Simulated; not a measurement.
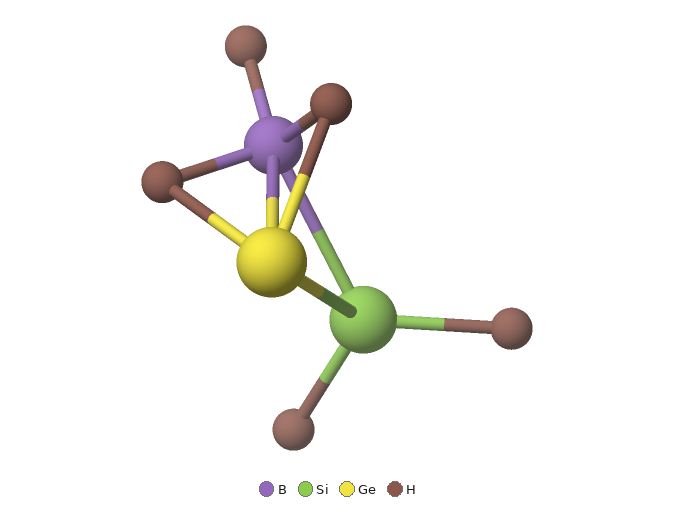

Ball-and-stick drawing of a structure.

The computed structure is the end point of a PBE0-D4/def2-TZVP optimisation. No frequency run is at hand to confirm it as a minimum.

Question: Give the formula.

Answer: BGeH5Si, 8 atoms: 1 boron, 1 germanium, 5 hydrogen and 1 silicon.

Question: Count the bonded pairs by element.

Answer: 3 B–H, 2 Ge–H, 2 Si–H, 1 B–Si, 1 Ge–Si, 1 B–Ge. Sticks follow a distance rule.

Question: What is the point group of this geometry?

Answer: Cs.

The PBE0-D4/def2-TZVP run behind this (8 atoms in its input) took 22 s (wall time) on 2 threads of Arm Neoverse V1. The host was shared, and the program was a development build.
